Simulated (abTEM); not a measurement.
# Simulated microscope pictures of MnO along [001]

MnO in the hexagonal space group P6₃mc; a = 3.448 Å and c = 5.436 Å. Multislice simulation (abTEM) with 100 keV electrons focused to a probe of 21 mrad half-angle, through 33 Å of crystal along [001], with the atoms at rest. The potential is that of free atoms plus the change by bonding from a PBE density from GPAW (a 550 eV cutoff and 6 × 6 × 4 k-points). The annular bright-field detector collects from 10 to 21 mrad. Columns that are equal by symmetry are averaged. Symbols in the lower left quarter mark the atom columns.

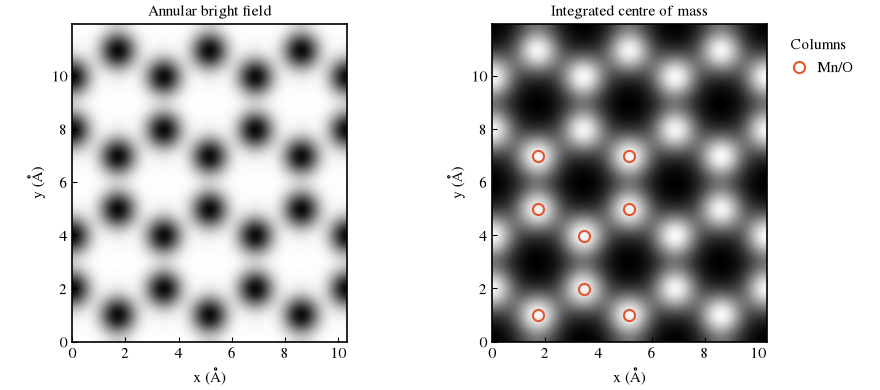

In the annular bright field atoms are dark: the Mn/O column lies about 40 % under the open gap. The integrated centre-of-mass signal is built from the deflection of the beam and is bright on the atoms.

The run says nothing on whether this crystal structure is the stable one.

Measured cost: 11 s on 1 thread of Arm Neoverse N1, shared host (abTEM, STEM image, MnO).
